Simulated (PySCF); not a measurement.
## Run report: SiS, calculation

SiS, SMILES [Si]=S, computed with CAM-B3LYP/def2-TZVPP electric field gradients, non-relativistic, gas phase (PySCF 2.14.0).

The geometry comes from this level: PBE0-D3(BJ)/def2-TZVP. Figures and captions count atoms from 1; the log counts them from 0 in places.

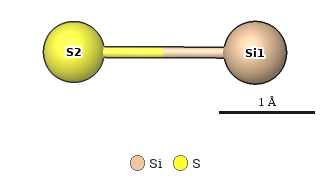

**Figure 1.** The structure as given in the input (ball-and-stick view, seen at a tilt; atoms are numbered from 1 in the order of the input). Bond lengths as drawn: S–Si 1.93 Å.

## The input
```
{"job": {"kind": "efgt", "xc": "CAM-B3LYP", "basis": "def2-TZVPP"}, "charge": 0, "multiplicity": 1}
Si    -0.000000    -0.000000     0.034968
S      0.000000     0.000000     1.964962
```

The first line tells a small driver script what to run in PySCF; the rest is the geometry in Å.

Hardware: 2 threads of Intel Xeon @ 2.70GHz, 189 GiB of memory available, shared host.

## What the program printed
```
coarse grid: 3248 points
cycle   1  E = -687.6707604899  dE =  6.415e-02  |g| = 3.959e-01  |ddm| = 1.350e+00
cycle   2  E = -687.5686715769  dE =  1.021e-01  |g| = 7.157e-01  |ddm| = 1.010e+00
cycle   3  E = -687.7307371339  dE = -1.621e-01  |g| = 2.441e-02  |ddm| = 5.865e-01
cycle   4  E = -687.7309053941  dE = -1.683e-04  |g| = 4.030e-03  |ddm| = 3.163e-02
cycle   5  E = -687.7309123015  dE = -6.907e-06  |g| = 1.891e-03  |ddm| = 1.021e-02
final grid: 38064 points
cycle   6  E = -687.7269527600  dE = -1.163e-06  |g| = 1.779e-03  |ddm| = 5.150e-03
cycle   7  E = -687.7269521699  dE =  5.901e-07  |g| = 2.195e-03  |ddm| = 3.237e-03
cycle   8  E = -687.7269535487  dE = -1.379e-06  |g| = 2.930e-04  |ddm| = 1.975e-03
cycle   9  E = -687.7269535643  dE = -1.557e-08  |g| = 2.799e-05  |ddm| = 2.225e-04
cycle  10  E = -687.7269535646  dE = -2.783e-10  |g| = 6.571e-06  |ddm| = 4.599e-05
```

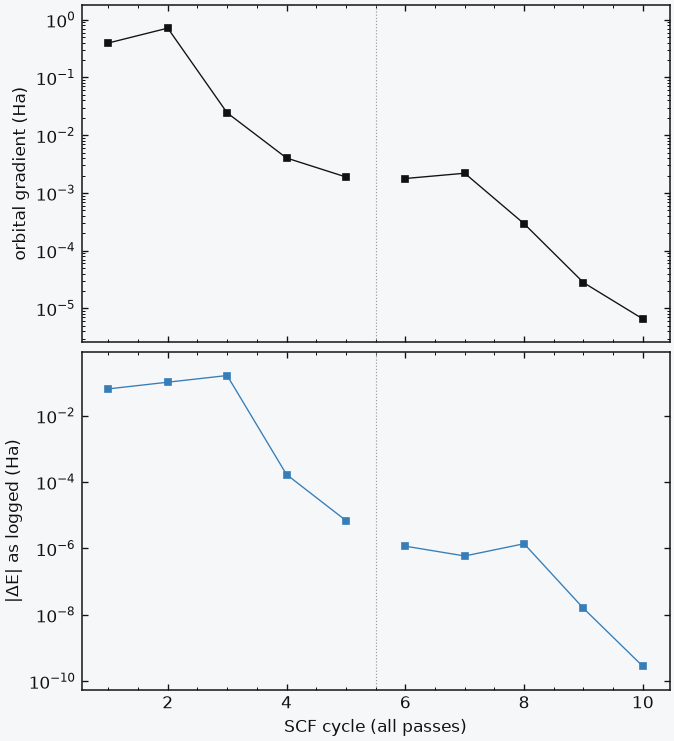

**Figure 2.** Convergence of the self-consistent field: orbital gradient and size of the energy change against the SCF cycle. The dotted line marks the change from a coarse to the final integration grid. The first 5 cycles use a coarse grid, the final grid takes over at cycle 6, and the field converges after 10 cycles in all.

```
converged SCF energy = -687.7269535646

Field-gradient tensors (au): xx yy zz xy xz yz
  0 Si    0.98600    0.98600   -1.97201    0.00000   -0.00000    0.00000
  1 S     0.34058    0.34058   -0.68116    0.00000   -0.00000    0.00000
```

## Summary

```tsv
quantity	value
outcome	converged
total energy	−687.726954 hartree
wall time	1.3 s (CPU time 3.2 s)
peak memory	0.36 GiB
```
